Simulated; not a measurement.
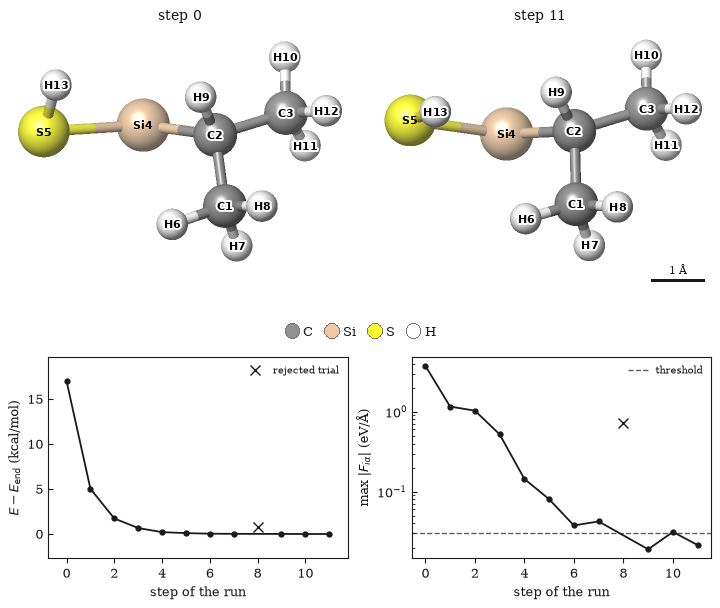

First and last geometry of a relaxation of C3H8SSi (coarse preliminary run), with the history of the run. Style: ball-and-stick. Shown at a tilt.

The start comes from a force field.

Level of theory: RKS PBE-D4/def2-SVP.

Input
```yaml
crystal:
  periodic: [false, false, false]
  atoms:
    - {symbol: C, position_ang: [-1.226900, -0.473100, 0.199800]}
    - {symbol: C, position_ang: [0.191600, -0.010300, 0.062100]}
    - {symbol: C, position_ang: [1.053100, -1.256600, 0.060200]}
    - {symbol: Si, position_ang: [0.605700, 1.127400, -1.434200]}
    - {symbol: S, position_ang: [-0.289200, 3.052500, -1.039800]}
    - {symbol: H, position_ang: [-1.937200, 0.458000, 0.259800]}
    - {symbol: H, position_ang: [-1.572300, -1.020600, -0.670200]}
    - {symbol: H, position_ang: [-1.390700, -1.015700, 1.082000]}
    - {symbol: H, position_ang: [0.452700, 0.595000, 0.998200]}
    - {symbol: H, position_ang: [2.151000, -0.989600, 0.077600]}
    - {symbol: H, position_ang: [0.876400, -1.902900, -0.768500]}
    - {symbol: H, position_ang: [0.931600, -1.840700, 0.997400]}
    - {symbol: H, position_ang: [0.174600, 3.241900, 0.190400]}
basis:
  gaussian: {orbitals: def2-SVP}
hamiltonian: {xc: pbe, dispersion: d4}
relax: {f_tol: 0.03, max_steps: 200}
```

> Read the history and describe the run.

It converged. Over 10 accepted moves (11 points after the start) the energy falls by 17.0 kcal/mol. The largest force component goes from 3.7 to 0.021 eV/Å. The line search rejected the trial step at point 8 of the run, counted from 0. The atom that moves furthest after the best rigid fit is H13 (0.68 Å). Largest moves by element: H 0.68 Å, S 0.25 Å, Si 0.23 Å, C 0.17 Å. Near-neighbour distances that change, for instance: C1–H8 1.049 → 1.112 Å, C1–H6 1.173 → 1.109 Å, C3–H11 1.066 → 1.112 Å, S5–H13 1.328 → 1.371 Å. Among the angles between lasting bonds that change: C1–C2–Si4 117.2° → 107.6°, C2–Si4–S5 107.2° → 100.0°, C1–C2–C3 106.5° → 111.7°. Among other motions, groups turn about Si4–S5 by about 45°. The run took of the order of 70 core-seconds on a shared host.
